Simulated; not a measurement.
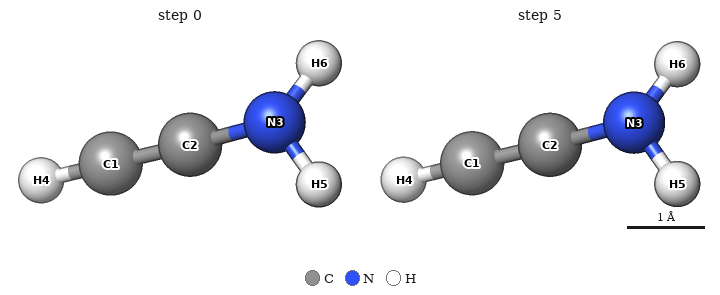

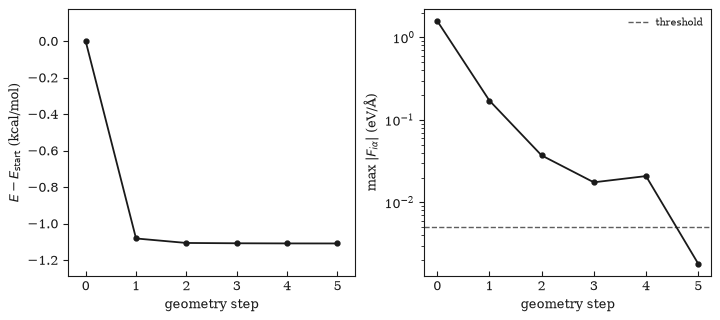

First and last geometry of a relaxation of C2H3N, with the history of the run. Style: ball-and-stick. Shown at a tilt.

The start comes from PBE-D4/def2-SVP.

Method: RKS PBE0-D4/def2-TZVP. Set-up: force threshold 0.005 eV/Å; at most 150 steps.

Read the history and describe the run.

It converged. The largest move after the best rigid fit is that of H4, 0.037 Å. Largest moves by element: H 0.037 Å, C 0.021 Å, N 0.011 Å. Among the contacts that change: C1–C2 1.226 → 1.202 Å, C1–H4 1.079 → 1.063 Å, N3–H5 1.025 → 1.009 Å, C2–N3 1.351 → 1.344 Å. The energy falls by 1.11 kcal/mol in 5 geometry steps. The largest force component goes from 1.6 to 0.0018 eV/Å.

Timing: the PBE0-D4/def2-TZVP relaxation behind this (6 atoms in its input) took 4.1 s on 2 threads (processor not recorded). The program was a development build.
